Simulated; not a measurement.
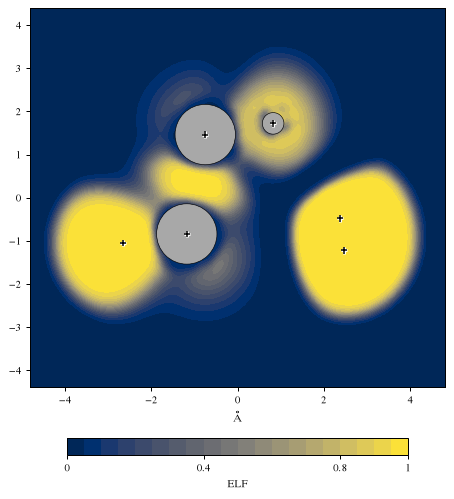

The electron localisation function on a plane through atoms (crosses mark nuclei in the plane; grey discs cover the cores).

All numbers below come from RKS PBE0-D4/def2-TZVPP.

Candidates:
A. CH$_{3}$FZn···CH$_{4}$
B. F$_{2}$H$_{4}$Si$_{2}$···H$_{2}$
C. H$_{3}$OSi···SiH$_{4}$···AsH$_{2}$

**Which system is this?**

Candidate B: F$_{2}$H$_{4}$Si$_{2}$···H$_{2}$ on the plane of atoms Si1, Si7 and H10, which holds Si, H and F. F3···H2 (2.70 Å): the ELF dips to about 0 between them; a non-bonded, intermolecular contact. Si–F (1.59 Å): the ELF peaks at about 0.85 in the valence shell of F, 0.6 Å from its nucleus, and is about 0.50 at the midpoint.

Run times: 3 timed runs behind this (PBE0-D4/def2-TZVPP; inputs of 10 to 13 atoms) took 2 to 2.9 s of wall time each, on 4 to 8 threads of Arm Neoverse V2. The hosts were shared with other jobs. The program was a development build.
